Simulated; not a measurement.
# Bands of Bi₂Te₃ quintuple layer bilayer along high-symmetry lines in an electric field

Bi₂Te₃ quintuple layer bilayer, with a = 4.294 Å in the plane. A PBEsol calculation by the program (a plane-wave cutoff of 420 eV and 12 × 12 × 1 k-points). The field stands at right angles to the layer. Each panel has its zero at its own valence-band top.

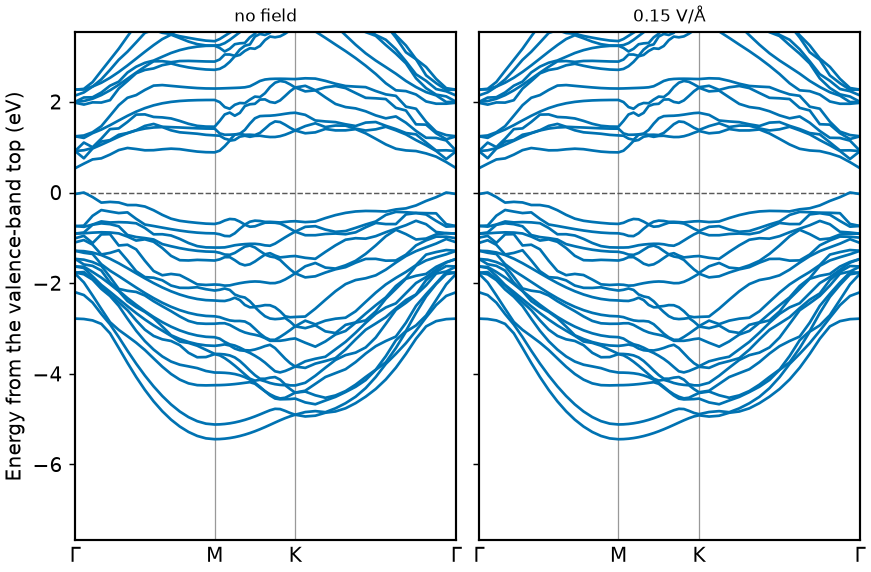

| field | gap on the path (eV) | smallest vertical gap (eV) | valence top | conduction bottom |
| --- | --- | --- | --- | --- |
| no field | 0.54 | 0.57 | between Γ and K (about 6 % of the way from Γ) | Γ |
| 0.15 V/Å | 0.54 | 0.57 | between Γ and K (about 6 % of the way from Γ) | Γ |

The gap on this path changes by less than 0.01 eV. Spin–orbit coupling is left out.

What the underlying runs cost (PBEsol-D3(BJ), Bi2Te3, 10 atoms, k-mesh 12×12×1, cutoff 420 eV), all on 4 threads of AMD EPYC 7R13 (Zen 3), shared host:

| run | wall time |
| --- | --- |
| SCF, bands and DOS | 2.4 min |
| SCF and bands | 2.3 min |
